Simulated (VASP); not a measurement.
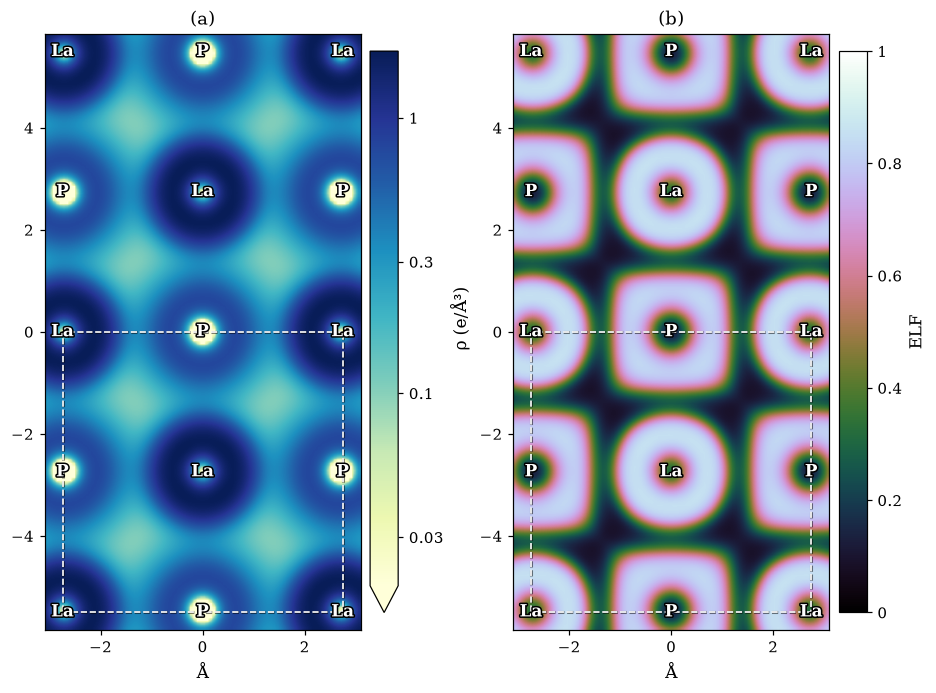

LaP. (a) valence electron density; (b) electron localisation function on the (010) plane of the conventional cell.

Space group Fm-3m; a generated structure, not necessarily the stable one; computed pressure about 30 GPa in this cell.

Theory: VASP Kohn-Sham DFT of a periodic cell, LDA, VASP PAW LDA potentials, recommended (VASP).

In a PAW calculation such maps are meaningful between the atoms, not at the nuclei.

### Interpret the plot.

- The plane passes through La and P nuclei.
- La–P (2.75 Å): the density is about 0.36 e/Å³ at the midpoint; the ELF peaks at about 0.80 in the valence shell of P, 0.8 Å from its nucleus, and drops to about 0.25 between the two atoms.
- Between the atoms the lowest density in this plane is 0.11 e/Å³.
- The features right at La lie inside the PAW spheres, where the map follows smoothed inner orbitals and isn't to be read closely.

Time and hardware: the LDA single point behind this (2 atoms in its input) needed 3 min of wall time on one MPI rank of Intel Xeon Platinum 8259CL (Skylake/Cascade Lake). The command was `mpirun -np 1 vasp_std > vasp.out`. The host was shared with other jobs.
